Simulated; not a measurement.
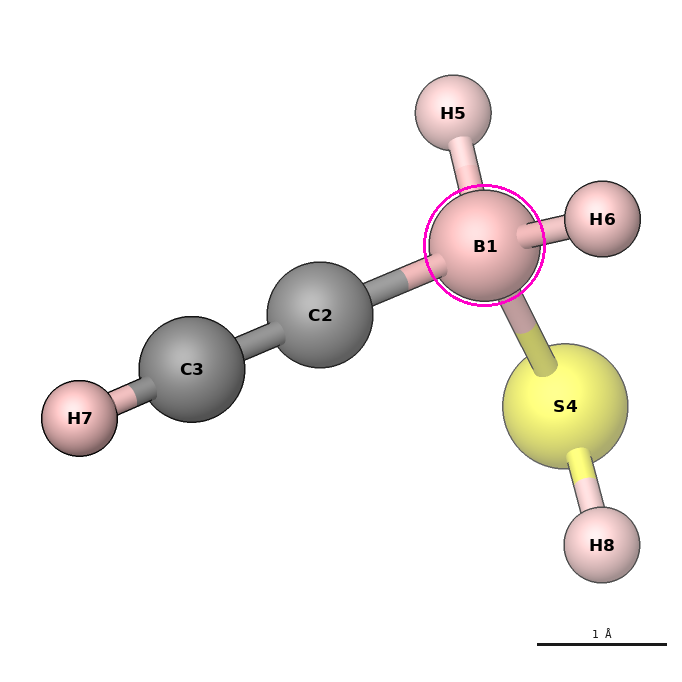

Orthographic view. Distant atoms are faded towards the background colour. Charge −1, singlet. The computed structure is the end point of a PBE-D4/def2-SVPD optimisation. No frequency run is at hand to confirm it as a minimum.

### Which atoms are bonded to the circled atom?

The circled atom is B1; it is bonded to C2, S4, H5, H6.

### Which atom is farthest from the viewer?

S4, 1.7 Å behind the mean position.

### What is the shortest path along bonds from the circled atom to H7?

B1–C2–C3–H7, 3 bonds; through space the two are 3.89 Å apart.

### Of B1 and H6, which is nearer the viewer?

H6; the bond to B1 points away from the viewer, so it looks shorter than its 1.24 Å.

Cost: the run behind this (8 atoms in its input) took 31 s on 2 threads of Arm Neoverse V2. The host was shared with other jobs. The program was a development build.
